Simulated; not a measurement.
## Molecular dynamics, with input and output: C$_{2}$H$_{5}$AlO (part 3 of 3)

C$_{2}$H$_{5}$AlO; UKS r2SCAN-d3bjatm/6-31G*. The geometry comes from this level: PBE0-D4/def2-TZVP.

Geometry of the input (Å):
```
Al -0.4187  1.3017  -0.4286
C  -0.5877  -0.6330  -0.2899
C  0.4585  -0.9164  0.6931
O  0.8938  -0.1614  -0.4503
H  -0.5522  1.9823  -1.8498
H  -0.3121  2.0785  0.9493
H  -0.7979  -1.4313  -0.9963
H  0.9163  -1.9012  0.7243
H  0.4885  -0.3655  1.6312
```

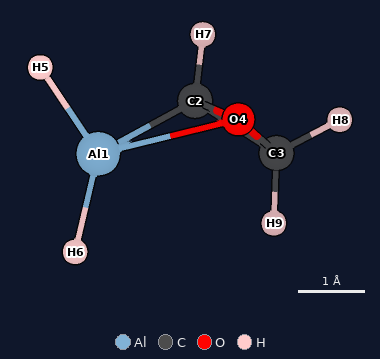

**Figure 1.** The geometry at step 40 of the log (ball-and-stick view, seen at a tilt; atoms are numbered from 1 in the order of the input).

Trajectory as extended XYZ, continued:
```
9
Properties=species:S:1:pos:R:3:forces:R:3 step=30 time_fs=30.0 energy=-10793.66653 temperature=559.4
Al   -0.5161    1.4087   -0.4745    0.6031  -1.5464   2.3904
C    -0.5127   -0.5891   -0.2415   -0.6122   2.4712   0.1403
C     0.4781   -1.0307    0.7044    0.6061  -0.1764   1.2603
O     1.0030   -0.2721   -0.4224   -0.3843  -0.1328   0.2558
H    -0.6129    1.9427   -1.8781   -0.0838   0.5597  -1.1669
H    -0.3668    2.1875    0.9820   -0.0480  -0.1952  -0.7989
H    -0.8170   -1.3408   -0.9084   -0.4227  -1.1018  -1.1808
H     0.6698   -2.1185    0.5999    0.4815   0.6147   0.4299
H     0.6187   -0.5752    1.7371   -0.1396  -0.4930  -1.3300
9
Properties=species:S:1:pos:R:3:forces:R:3 step=31 time_fs=31.0 energy=-10793.68818 temperature=581.1
Al   -0.5158    1.4081   -0.4717    0.5637  -1.5687   2.4882
C    -0.5101   -0.5844   -0.2416   -0.8252   2.0010  -0.3632
C     0.4827   -1.0232    0.7058    0.0929  -0.7332   0.4590
O     1.0029   -0.2774   -0.4244   -0.2498   0.1020   0.3883
H    -0.6300    1.8962   -1.8781   -0.0974   0.6601  -1.3866
H    -0.3779    2.2027    0.9714   -0.0214  -0.1814  -0.7559
H    -0.8170   -1.3329   -0.9367   -0.2461  -0.6604  -0.6730
H     0.6539   -2.1054    0.5893    0.5968   0.3599   0.4608
H     0.5685   -0.6083    1.7283    0.1866   0.0208  -0.6177
9
Properties=species:S:1:pos:R:3:forces:R:3 step=32 time_fs=32.0 energy=-10793.68135 temperature=574.3
Al   -0.5153    1.4069   -0.4681    0.4962  -1.4860   2.2030
C    -0.5081   -0.5781   -0.2419   -1.0588   1.2630  -1.0455
C     0.4875   -1.0163    0.7076   -0.3811  -1.2189  -0.5926
O     1.0026   -0.2827   -0.4261   -0.1228   0.3551   0.5082
H    -0.6480    1.8559   -1.8913   -0.0895   0.6453  -1.2992
H    -0.3892    2.2163    0.9535    0.0105  -0.1309  -0.6437
H    -0.8193   -1.3312   -0.9716    0.0038  -0.0286   0.0430
H     0.6436   -2.0889    0.5832    0.6899  -0.0076   0.4423
H     0.5200   -0.6413    1.7135    0.4518   0.6086   0.3846
9
Properties=species:S:1:pos:R:3:forces:R:3 step=33 time_fs=33.0 energy=-10793.63047 temperature=523.6
Al   -0.5145    1.4051   -0.4636    0.3957  -1.3391   1.5735
C    -0.5070   -0.5708   -0.2431   -1.1970   0.5567  -1.6124
C     0.4919   -1.0104    0.7089   -0.7516  -1.5141  -1.4923
O     1.0023   -0.2878   -0.4276   -0.0035   0.6096   0.6035
H    -0.6670    1.8217   -1.9169   -0.0521   0.5499  -0.9354
H    -0.4004    2.2286    0.9294    0.0459  -0.0438  -0.4663
H    -0.8216   -1.3299   -1.0061    0.2035   0.4960   0.6732
H     0.6399   -2.0724    0.5813    0.7494  -0.4028   0.3881
H     0.4758   -0.6685    1.7023    0.6097   1.0876   1.2681
9
Properties=species:S:1:pos:R:3:forces:R:3 step=34 time_fs=34.0 energy=-10793.58177 temperature=474.0
Al   -0.5137    1.4029   -0.4586    0.2707  -1.1829   0.7381
C    -0.5068   -0.5631   -0.2456   -1.2032   0.0126  -1.9165
C     0.4958   -1.0056    0.7090   -1.0372  -1.5429  -1.7111
O     1.0019   -0.2925   -0.4287    0.1112   0.8482   0.6609
H    -0.6865    1.7927   -1.9516    0.0100   0.4252  -0.4174
H    -0.4112    2.2405    0.9008    0.0826   0.0769  -0.2350
H    -0.8220   -1.3238   -1.0342    0.3022   0.7915   1.0709
H     0.6434   -2.0597    0.5831    0.7640  -0.6998   0.3266
H     0.4373   -0.6853    1.7033    0.6996   1.2713   1.4834
9
Properties=species:S:1:pos:R:3:forces:R:3 step=35 time_fs=35.0 energy=-10793.56744 temperature=457.9
Al   -0.5127    1.4003   -0.4533    0.1388  -1.0525  -0.1372
C    -0.5076   -0.5553   -0.2496   -1.0845  -0.3407  -1.9170
C     0.4988   -1.0021    0.7077   -1.3004  -1.4060  -1.1459
O     1.0016   -0.2967   -0.4294    0.2218   1.0552   0.6774
H    -0.7059    1.7678   -1.9904    0.0837   0.3117   0.1162
H    -0.4212    2.2531    0.8699    0.1176   0.2206   0.0262
H    -0.8194   -1.3101   -1.0520    0.2958   0.8424   1.1983
H     0.6542   -2.0537    0.5881    0.7213  -0.7735   0.2867
H     0.4055   -0.6900    1.7185    0.8059   1.1427   0.8953
9
Properties=species:S:1:pos:R:3:forces:R:3 step=36 time_fs=36.0 energy=-10793.56429 temperature=454.1
Al   -0.5117    1.3973   -0.4480    0.0171  -0.9478  -0.9211
C    -0.5093   -0.5478   -0.2552   -0.8496  -0.4910  -1.6011
C     0.5008   -0.9997    0.7055   -1.5365  -1.2993  -0.2475
O     1.0015   -0.3003   -0.4297    0.3205   1.2186   0.6626
H    -0.7246    1.7458   -2.0280    0.1562   0.2274   0.5736
H    -0.4301    2.2679    0.8392    0.1478   0.3660   0.2798
H    -0.8140   -1.2883   -1.0585    0.1899   0.6517   1.0451
H     0.6719   -2.0551    0.5958    0.6129  -0.5768   0.2772
H     0.3813   -0.6838    1.7423    0.9416   0.8512  -0.0687
9
Properties=species:S:1:pos:R:3:forces:R:3 step=37 time_fs=37.0 energy=-10793.54307 temperature=432.3
Al   -0.5106    1.3939   -0.4431   -0.0820  -0.8400  -1.5270
C    -0.5116   -0.5406   -0.2621   -0.5013  -0.4213  -0.9636
C     0.5016   -0.9984    0.7031   -1.6844  -1.3039   0.5098
O     1.0015   -0.3031   -0.4296    0.3931   1.3321   0.6300
H    -0.7418    1.7259   -2.0603    0.2188   0.1742   0.9151
H    -0.4376    2.2862    0.8112    0.1702   0.4806   0.4781
H    -0.8068   -1.2602   -1.0549   -0.0110   0.2180   0.6025
H     0.6955   -2.0621    0.6062    0.4437  -0.1856   0.2809
H     0.3661   -0.6693    1.7655    1.0530   0.5459  -0.9259
9
Properties=species:S:1:pos:R:3:forces:R:3 step=38 time_fs=38.0 energy=-10793.50211 temperature=390.4
Al   -0.5096    1.3902   -0.4387   -0.1520  -0.6876  -1.9103
C    -0.5144   -0.5338   -0.2697   -0.0617  -0.1611  -0.0598
C     0.5010   -0.9981    0.7010   -1.7071  -1.3554   0.9391
O     1.0018   -0.3051   -0.4291    0.4247   1.3961   0.5881
H    -0.7569    1.7076   -2.0839    0.2674   0.1472   1.1367
H    -0.4435    2.3092    0.7876    0.1829   0.5281   0.5781
H    -0.7997   -1.2300   -1.0456   -0.2853  -0.4149  -0.0857
H     0.7235   -2.0708    0.6193    0.2348   0.2499   0.2728
H     0.3610   -0.6497    1.7799    1.0964   0.2979  -1.4589
9
Properties=species:S:1:pos:R:3:forces:R:3 step=39 time_fs=39.0 energy=-10793.46741 temperature=356.7
Al   -0.5087    1.3863   -0.4349   -0.1912  -0.4572  -2.0656
C    -0.5172   -0.5271   -0.2775    0.3865   0.1141   0.8887
C     0.4990   -0.9989    0.6998   -1.6080  -1.3564   1.0394
O     1.0023   -0.3064   -0.4283    0.4071   1.4159   0.5377
H    -0.7695    1.6908   -2.0966    0.3004   0.1409   1.2484
H    -0.4477    2.3372    0.7696    0.1861   0.4836   0.5606
H    -0.7953   -1.2037   -1.0370   -0.5566  -1.0614  -0.8125
H     0.7537   -2.0772    0.6350    0.0160   0.5909   0.2377
H     0.3663   -0.6271    1.7803    1.0597   0.1297  -1.6344
9
Properties=species:S:1:pos:R:3:forces:R:3 step=40 time_fs=40.0 energy=-10793.48341 temperature=377.1
Al   -0.5078    1.3822   -0.4319   -0.2006  -0.1399  -2.0190
C    -0.5197   -0.5203   -0.2845    0.6948   0.0742   1.4848
C     0.4958   -1.0008    0.6994   -1.4123  -1.2550   0.8458
O     1.0031   -0.3067   -0.4271    0.3420   1.3993   0.4730
H    -0.7792    1.6752   -2.0974    0.3171   0.1510   1.2595
H    -0.4501    2.3700    0.7569    0.1816   0.3461   0.4397
H    -0.7962   -1.1875   -1.0363   -0.6888  -1.3852  -1.1941
H     0.7842   -2.0779    0.6531   -0.1824   0.7543   0.1754
H     0.3818   -0.6032    1.7651    0.9487   0.0552  -1.4651
9
Properties=species:S:1:pos:R:3:forces:R:3 step=41 time_fs=41.0 energy=-10793.56424 temperature=463.9
Al   -0.5070    1.3781   -0.4297   -0.1824   0.2416  -1.8145
C    -0.5217   -0.5134   -0.2903    0.7577  -0.4983   1.4584
C     0.4914   -1.0037    0.6996   -1.1592  -1.0527   0.3827
O     1.0041   -0.3062   -0.4257    0.2381   1.3522   0.3839
H    -0.7860    1.6611   -2.0861    0.3161   0.1758   1.1730
H    -0.4507    2.4061    0.7484    0.1718   0.1394   0.2555
H    -0.8037   -1.1846   -1.0469   -0.5875  -1.1609  -0.9677
H     0.8129   -2.0713    0.6728   -0.3335   0.7093   0.0948
H     0.4065   -0.5788    1.7358    0.7788   0.0936  -0.9661
9
Properties=species:S:1:pos:R:3:forces:R:3 step=43 time_fs=43.0 energy=-10793.67860 temperature=590.4
Al   -0.5056    1.3701   -0.4269   -0.0709   1.0044  -1.0774
C    -0.5239   -0.5015   -0.2989    0.4377  -2.3611   0.4272
C     0.4800   -1.0118    0.7005   -0.6985  -0.3901  -0.9446
O     1.0064   -0.3028   -0.4222   -0.0395   1.1709   0.0852
H    -0.7906    1.6382   -2.0315    0.2527   0.2700   0.6820
H    -0.4472    2.4804    0.7367    0.1457  -0.3345  -0.1223
H    -0.8330   -1.2061   -1.0898    0.0116   0.1224   0.4200
H     0.8603   -2.0402    0.7144   -0.4250   0.0683  -0.0704
H     0.4764   -0.5256    1.6565    0.3862   0.4498   0.6003
9
Properties=species:S:1:pos:R:3:forces:R:3 step=44 time_fs=44.0 energy=-10793.64131 temperature=555.0
Al   -0.5049    1.3666   -0.4262    0.0197   1.2822  -0.5790
C    -0.5244   -0.4980   -0.3025    0.2829  -3.0191   0.0642
C     0.4733   -1.0165    0.7001   -0.5390   0.1637  -1.2468
O     1.0076   -0.3000   -0.4203   -0.1836   1.0371  -0.1371
H    -0.7891    1.6303   -1.9929    0.1859   0.3405   0.2616
H    -0.4433    2.5140    0.7299    0.1328  -0.5376  -0.2540
H    -0.8491   -1.2184   -1.1087    0.2696   0.5973   0.9322
H     0.8780   -2.0217    0.7346   -0.3758  -0.3785  -0.1335
H     0.5180   -0.4934    1.6214    0.2075   0.5144   1.0925
9
Properties=species:S:1:pos:R:3:forces:R:3 step=45 time_fs=45.0 energy=-10793.57995 temperature=490.9
Al   -0.5042    1.3636   -0.4257    0.1294   1.4425  -0.0176
C    -0.5247   -0.4970   -0.3060    0.1875  -3.3186  -0.0478
C     0.4662   -1.0211    0.6987   -0.3277   0.9118  -0.9736
O     1.0086   -0.2966   -0.4184   -0.3115   0.8811  -0.3953
H    -0.7858    1.6256   -1.9516    0.0973   0.4241  -0.2614
H    -0.4381    2.5424    0.7207    0.1215  -0.6918  -0.3296
H    -0.8626   -1.2249   -1.1187    0.4295   0.8117   1.1602
H     0.8921   -2.0068    0.7535   -0.3212  -0.7276  -0.1813
H     0.5617   -0.4562    1.5968   -0.0048   0.2669   1.0464
9
Properties=species:S:1:pos:R:3:forces:R:3 step=46 time_fs=46.0 energy=-10793.51545 temperature=421.5
Al   -0.5035    1.3610   -0.4252    0.2475   1.4748   0.5501
C    -0.5248   -0.4986   -0.3096    0.1559  -3.2468   0.0846
C     0.4588   -1.0250    0.6964    0.0415   1.6688  -0.2876
O     1.0095   -0.2926   -0.4168   -0.4157   0.7130  -0.6612
H    -0.7815    1.6251   -1.9128   -0.0030   0.5115  -0.8286
H    -0.4317    2.5644    0.7083    0.1126  -0.7886  -0.3475
H    -0.8721   -1.2237   -1.1176    0.4803   0.7623   1.1023
H     0.9031   -1.9988    0.7708   -0.3271  -0.8400  -0.2252
H     0.6054   -0.4163    1.5821   -0.2920  -0.2550   0.6132
9
Properties=species:S:1:pos:R:3:forces:R:3 step=47 time_fs=47.0 energy=-10793.44766 temperature=348.8
Al   -0.5027    1.3590   -0.4245    0.3525   1.3922   1.0113
C    -0.5248   -0.5028   -0.3131    0.2016  -2.8074   0.4559
C     0.4514   -1.0275    0.6940    0.5651   2.1679   0.4604
O     1.0102   -0.2882   -0.4157   -0.4963   0.5441  -0.9040
H    -0.7773    1.6294   -1.8818   -0.0939   0.5838  -1.3260
H    -0.4242    2.5788    0.6926    0.1066  -0.8237  -0.3093
H    -0.8769   -1.2152   -1.1060    0.4109   0.4513   0.7619
H     0.9111   -1.9988    0.7860   -0.4251  -0.6770  -0.2797
H     0.6464   -0.3788    1.5733   -0.6215  -0.8311   0.1296
9
Properties=species:S:1:pos:R:3:forces:R:3 step=48 time_fs=48.0 energy=-10793.38231 temperature=279.3
Al   -0.5017    1.3575   -0.4234    0.4164   1.2280   1.2210
C    -0.5247   -0.5093   -0.3163    0.3394  -2.0314   1.0491
C     0.4445   -1.0283    0.6919    1.1334   2.2997   1.0336
O     1.0105   -0.2835   -0.4150   -0.5570   0.3847  -1.1013
H    -0.7739    1.6393   -1.8635   -0.1483   0.6141  -1.6111
H    -0.4157    2.5854    0.6738    0.1041  -0.7952  -0.2175
H    -0.8779   -1.2023   -1.0870    0.2155  -0.1030   0.1591
H     0.9150   -2.0054    0.7985   -0.5821  -0.3306  -0.3475
H     0.6816   -0.3492    1.5657   -0.9213  -1.2662  -0.1854
9
Properties=species:S:1:pos:R:3:forces:R:3 step=49 time_fs=49.0 energy=-10793.33687 temperature=232.3
Al   -0.5006    1.3564   -0.4219    0.4187   1.0205   1.0769
C    -0.5242   -0.5175   -0.3186    0.5353  -1.0531   1.7447
C     0.4385   -1.0272    0.6907    1.6151   2.1248   1.3505
O     1.0105   -0.2785   -0.4150   -0.6011   0.2432  -1.2400
H    -0.7720    1.6551   -1.8605   -0.1476   0.5792  -1.5855
H    -0.4061    2.5843    0.6529    0.1059  -0.7020  -0.0751
H    -0.8767   -1.1904   -1.0664   -0.0638  -0.7870  -0.5817
H     0.9134   -2.0151    0.8078   -0.7278   0.0482  -0.4166
H     0.7080   -0.3316    1.5563   -1.1346  -1.4738  -0.2733
9
Properties=species:S:1:pos:R:3:forces:R:3 step=50 time_fs=50.0 energy=-10793.33938 temperature=237.9
Al   -0.4993    1.3556   -0.4200    0.3602   0.7969   0.5882
C    -0.5234   -0.5265   -0.3196    0.6529  -0.1793   2.2338
C     0.4337   -1.0245    0.6905    1.9155   1.7424   1.3918
O     1.0101   -0.2734   -0.4158   -0.6290   0.1253  -1.3101
H    -0.7715    1.6765   -1.8727   -0.0948   0.4747  -1.2606
H    -0.3955    2.5766    0.6312    0.1128  -0.5463   0.1128
H    -0.8762   -1.1860   -1.0514   -0.2885  -1.3184  -1.1492
H     0.9047   -2.0244    0.8130   -0.8005   0.3358  -0.4694
H     0.7236   -0.3281    1.5443   -1.2287  -1.4310  -0.1372
```

Summary:

```json
{"quantity": "outcome", "value": "finished"}
{"quantity": "mean temperature over the second half", "value": "467 K"}
{"quantity": "trajectory", "value": "50 steps, 50 fs"}
{"quantity": "ensemble", "value": "nvt_nose_hoover"}
{"quantity": "temperature in the input", "value": "1000 K"}
{"quantity": "time step", "value": "1 fs"}
{"quantity": "potential energy (last step)", "value": "−10793.3394 eV"}
{"quantity": "mean-field energy (last step)", "value": "−10793.2995 eV"}
{"quantity": "dispersion energy (last step)", "value": "−0.0399 eV"}
{"quantity": "SCF solution under orbital rotations (last step)", "value": "stable"}
{"quantity": "largest force (length of the vector) (last step)", "value": "2.940 eV/Å"}
{"quantity": "dipole moment (last step)", "value": "2.39 D"}
{"quantity": "hardware", "value": "2 threads of Arm Neoverse V2, 23 GiB of memory available, shared host"}
{"quantity": "wall time", "value": "2.8 min (CPU time 5.4 min)"}
{"quantity": "peak memory", "value": "0.21 GiB"}
```

Remarks:

So short a trajectory is not equilibrated. The mean temperature stays far from the 1000 K of the thermostat over the second half: the run isn't equilibrated.
